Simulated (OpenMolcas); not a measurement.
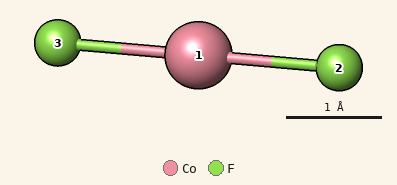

*The structure (ball-and-stick view, seen at a tilt; atoms are numbered from 1 in the order of the input). Sticks mark near contacts.*

Bond lengths as drawn: Co–F 1.62 Å.

Run report: CoF$_{2}$, excited-state calculation (part 1 of 3)

System: CoF$_{2}$, multiplicity 4.
Method: MC-PDFT (trevPBE)/ANO-R2, sfX2C (OpenMolcas 26.06).

The geometry comes from this level: GFN2-xTB.

## The input
```
* CoF2 MC-PDFT
&GATEWAY
Coord
input.xyz
Basis
ANO-R2
Group
NoSym
RICD
&SEWARD
&RASSCF
FileOrb
$CurrDir/step2.RasOrb
Spin
4
Nactel
7 0 0
Inactive
19
Ras2
5
CIRoot
5 5 1
OrbListing
Nothing
OrbAppear
Compact
&MCPDFT
KSDFT
T:revPBE
```

## File input.xyz
```
3

Co     0.000020     0.000010     0.000070
F     -0.015840    -0.019580     1.616250
F      0.015830     0.019570    -1.616320
```

Run on 1 thread of Arm Neoverse V2, 24 GiB of memory available, shared host.

Launch command:
```bash
export MOLCAS_MEM=1860
pymolcas step6.input > step6.log
```

## Log
```
--- Start Module: gateway ---

                                              &GATEWAY

                       available to each process: 1.9 GB of memory, 1 thread

++    Symmetry information:
      ---------------------

                    Character Table for C1

                             E
                    a        1  x, y, xy, Rz, z, xz, Ry, yz, Rx, I
--

++    Basis set information:
      ----------------------

      Basis set label: CO.ANO-R...7S5P4D2F1G.

      Electronic valence basis set:
      ------------------
      Associated Effective Charge  27.000000 au
      Associated Actual Charge     27.000000 au
      Nuclear Model: Finite nucleus - Gaussian distribution
        Gaussian exponent, Xi/bohr**(-2):  2.87167E+08

      Shell  nPrim  nBasis  Cartesian Spherical Contaminant
         s      20       7        X
         p      12       5        X
         d       9       4                 X
         f       5       2                 X
         g       4       1                 X

      Basis set label: F.ANO-R...4S4P2D1F.

      Electronic valence basis set:
      ------------------
      Associated Effective Charge   9.000000 au
      Associated Actual Charge      9.000000 au
      Nuclear Model: Finite nucleus - Gaussian distribution
        Gaussian exponent, Xi/bohr**(-2):  5.35469E+08

      Shell  nPrim  nBasis  Cartesian Spherical Contaminant
         s      13       4        X
         p       8       4        X
         d       4       2                 X
         f       3       1                 X
--

++    Molecular structure info:
      -------------------------

                    ************************************************
                    **** Cartesian Coordinates / bohr, angstrom ****
                    ************************************************

     Center  Label                x              y              z                     x              y              z
        1      CO1              0.000038       0.000019       0.000132              0.000020       0.000010       0.000070
        2      F2              -0.029933      -0.037001       3.054270             -0.015840      -0.019580       1.616250
        3      F3               0.029914       0.036982      -3.054402              0.015830       0.019570      -1.616320

                    ***************************************
                    *    InterNuclear Distances / bohr    *
                    ***************************************

               1 CO1           2 F2            3 F3
    1 CO1      0.000000
    2 F2       3.054509        0.000000
    3 F3       3.054904        6.109413        0.000000

                    *******************************************
                    *    InterNuclear Distances / angstrom    *
                    *******************************************

               1 CO1           2 F2            3 F3
    1 CO1      0.000000
    2 F2       1.616377        0.000000
    3 F3       1.616586        3.232962        0.000000
--

            Nuclear Potential Energy            172.35698167 au

--- Stop Module: gateway /rc=_RC_ALL_IS_WELL_ ---
--- Module gateway spent 3 seconds ---

--- Start Module: seward ---

                                              &SEWARD

                       available to each process: 1.9 GB of memory, 1 thread

               SEWARD will generate:
                  Multipole Moment integrals up to order  2
                  Kinetic Energy integrals
                  Nuclear Attraction integrals (finite nuclei - Gaussian type)
                  One-Electron Hamiltonian integrals
                  Velocity integrals
                  Relativistic X2C integrals
                  Orbital angular momentum around (  0.0000   0.0000   0.0001 )
                  Velocity quadrupole around (  0.0000   0.0000   0.0001 )
                  Atomic mean-field integrals
                  RI decomposed two-electron repulsion integrals stored Cholesky style
                   - acCD auxiliary basis
                   - CD Threshold:   1.00E-04

                   Integrals are discarded if absolute value <: 1.00E-14
                   Integral cutoff threshold is set to       <: 1.00E-16

            Nuclear Potential Energy            172.35698167 au

      Basis set specifications :
      Symmetry species         a
      Basis functions          131

--- Stop Module: seward /rc=_RC_ALL_IS_WELL_ ---
--- Module seward spent 6 seconds ---

--- Start Module: rasscf ---

                                              &RASSCF

                       available to each process: 1.9 GB of memory, 1 thread

      Header of the ONEINT file:
      --------------------------

      OrdInt status: non-squared

      Cartesian coordinates in angstrom:
      -----------------------------------------------------
      No.  Label        X            Y            Z
      -----------------------------------------------------
       1   CO1        0.00002000   0.00001000   0.00007000
       2   F2        -0.01584000  -0.01958000   1.61625000
       3   F3         0.01583000   0.01957000  -1.61632000
      -----------------------------------------------------
      Nuclear repulsion energy =  172.35698167

++    Wave function specifications:
      -----------------------------

      Number of closed shell electrons          38
      Number of electrons in active shells       7
      Max number of holes in RAS1 space          0
      Max nr of electrons in RAS3 space          0
      Number of inactive orbitals               19
      Number of active orbitals                  5
      Number of secondary orbitals             107
      Spin quantum number                      1.5
      State symmetry                             1
--

++    Orbital specifications:
      -----------------------

      Symmetry species                           1
                                                 a
      Frozen orbitals                            0
      Inactive orbitals                         19
      Active orbitals                            5
      RAS1 orbitals                              0
      RAS2 orbitals                              5
      RAS3 orbitals                              0
      Secondary orbitals                       107
      Deleted orbitals                           0
      Number of basis functions                131
--

++    CI expansion specifications:
      ----------------------------

      Number of CSFs                            10
      Number of determinants                    10
      Number of root(s) required                 5
      Root chosen for geometry opt.              5
      CI roots used                              1     2     3     4     5
      weights                                0.200 0.200 0.200 0.200 0.200
      highest root included in the CI            5
      max. size of the explicit Hamiltonian     10
--

++    Optimization specifications:
      ----------------------------

      RASSCF algorithm: LK RI/DF
      Maximum number of macro iterations       200
      Maximum number of SX iterations          100
      Threshold for RASSCF energy            1.000E-08
      Threshold for max MO rotation          1.000E-01
      Threshold for max BLB element          1.000E-04
      Level shift parameter                  5.000E-01
      Make Quasi-Newton update
--

      The MO-coefficients are taken from the file:
      step2.RasOrb
      Title: RASSCF average (pseudo-natural) orbitals

      Total molecular charge    0.00

      ************************************************************************************************************************
      *                                            Wave function control section                                             *
      ************************************************************************************************************************

                                         RASSCF iterations: Energy and convergence statistics
                                         ----------------------------------------------------

          iter iter root      energy       change     param      element    value   shift minimum  type update hh:mm:ss
 Nr of preliminary CI iterations:   1
      Total energies have been shifted. Add                -1000.00 au
        1   1    3    0  -591.10580585    0.00E+00  -9.85E-07   14  25 1 -2.00E-06   0.31   0.00    SX    NO    0:00:01
        2   1    2    0  -591.10580585   -3.57E-11   6.14E-07   14  25 1 -7.97E-07   0.31   0.00    SX    NO    0:00:00
        3   1    2    0  -591.10580585   -8.19E-12   2.80E-07   21  48 1  4.67E-07   0.31   0.00    SX    NO    0:00:00
        4   1    2    0  -591.10580585   -4.32E-12  -2.85E-07   11  58 1  4.86E-07   0.31   0.00    SX    NO    0:00:00
      Convergence after  4 iterations
        5   1    2    0  -591.10580585    6.82E-13  -2.85E-07   10  59 1 -4.23E-07   0.31   0.00    SX    NO    0:00:00

      ************************************************************************************************************************
                                                      Wave function printout:
                       occupation of active orbitals, and spin coupling of open shells (u,d: Spin up or down)
      ************************************************************************************************************************

      Note: transformation to natural orbitals
      has been made, which may change the order of the CSFs.

      printout of CI-coefficients larger than  0.05 for root  1
      energy=   -1591.109062
      conf/sym  11111     Coeff  Weight
             3  2uu2u   0.64308 0.41355
             4  2uuu2  -0.29402 0.08645
             6  u2u2u   0.29402 0.08645
             7  u2uu2   0.64308 0.41355

      printout of CI-coefficients larger than  0.05 for root  2
      energy=   -1591.109062
      conf/sym  11111     Coeff  Weight
             3  2uu2u   0.29402 0.08645
             4  2uuu2   0.64308 0.41355
             6  u2u2u  -0.64308 0.41355
             7  u2uu2   0.29402 0.08645

      printout of CI-coefficients larger than  0.05 for root  3
      energy=   -1591.106721
      conf/sym  11111     Coeff  Weight
             1  22uuu   0.87871 0.77213
            10  uuu22   0.47736 0.22787

      printout of CI-coefficients larger than  0.05 for root  4
      energy=   -1591.102092
      conf/sym  11111     Coeff  Weight
             2  2u2uu  -1.00000 1.00000

      printout of CI-coefficients larger than  0.05 for root  5
      energy=   -1591.102092
      conf/sym  11111     Coeff  Weight
             5  u22uu   1.00000 1.00000

      Natural orbitals and occupation numbers for root  1
      sym 1:   1.500000   1.500000   1.000000   1.500000   1.500000

      Natural orbitals and occupation numbers for root  2
      sym 1:   1.500000   1.500000   1.000000   1.500000   1.500000

      Natural orbitals and occupation numbers for root  3
      sym 1:   1.772127   1.772127   1.000000   1.227873   1.227873

      Natural orbitals and occupation numbers for root  4
      sym 1:   2.000000   1.000000   2.000000   1.000000   1.000000

      Natural orbitals and occupation numbers for root  5
      sym 1:   1.000000   2.000000   2.000000   1.000000   1.000000

      ************************************************************************************************************************
      *                                                    Final results                                                     *
      ************************************************************************************************************************

++    Final optimization conditions:
      ------------------------------

      Average CI energy                           -1591.10580585
      RASSCF energy for state  5                  -1591.10209233
      Super-CI energy                                -0.00000000
      RASSCF energy change                            0.00000000
      Max change in MO coefficients              -2.925E-07
      Max non-diagonal density matrix element    -2.852E-07
      Maximum BLB matrix element                 -4.234E-07
      (orbital pair  10,  59 in symmetry   1)
      Norm of electronic gradient            2.053E-01
--

      Final state energy(ies):
      ------------------------

::    RASSCF root number  1 Total energy:  -1591.10906175
::    RASSCF root number  2 Total energy:  -1591.10906175
::    RASSCF root number  3 Total energy:  -1591.10672107
::    RASSCF root number  4 Total energy:  -1591.10209233
::    RASSCF root number  5 Total energy:  -1591.10209233
      Von Neumann Entropy (Root   1) =  1.74511

      Mulliken population analysis for root number:  1
      -----------------------------------------------

++    Molecular charges:
      ------------------

      Mulliken charges per centre
      ---------------------------

                CO1     F2      F3
      Total   25.8020  9.5990  9.5990

      N-E      1.1980 -0.5990 -0.5990

      Total electronic charge=   45.000000

      Total            charge=   -0.000000
--

      Expectation values of various properties for root number:  1
      -----------------------------------------------------------

++    Molecular properties:
      ---------------------
```

Timing: the OpenMolcas run behind this (3 atoms in its input) took 24 s on one thread of Arm Neoverse V2. The machine was shared with other jobs.
